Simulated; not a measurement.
# Where the states of glassy 29TiO₂-71Al₂O₃ (mol %) lie

Glassy 29TiO₂-71Al₂O₃ (mol %). The cell has 137 atoms. It was melted and quenched with a classical force field, then relaxed with the functional used here. Computed with PBE (a plane-wave cutoff of 420 eV and the Γ point alone). The curves show what each element contributes.

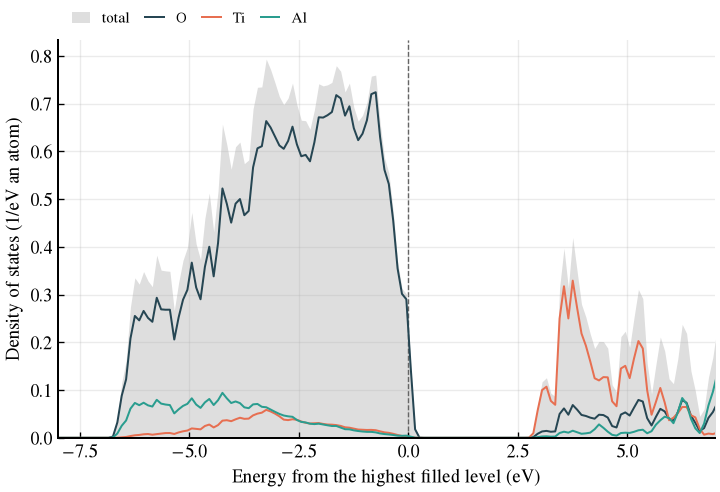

The gap between the highest filled and the lowest empty level is 3.0 eV. Only the Γ point was run; other k-points may narrow this a little. The uppermost 1.5 eV of filled states are almost all O p. In the first eV above the gap, Ti d has the largest share (about 80 %). Gaps from PBE are as a rule too small. Another cell of the same composition would give somewhat different levels, above all at the edges of the gap, where single levels can stand apart from the rest.

Run time: 35 s on 4 threads of Arm Neoverse V2, shared host (SCF and DOS, PBE, Ti9Al44O84, 137 atoms, k-mesh 1×1×1, cutoff 420 eV).
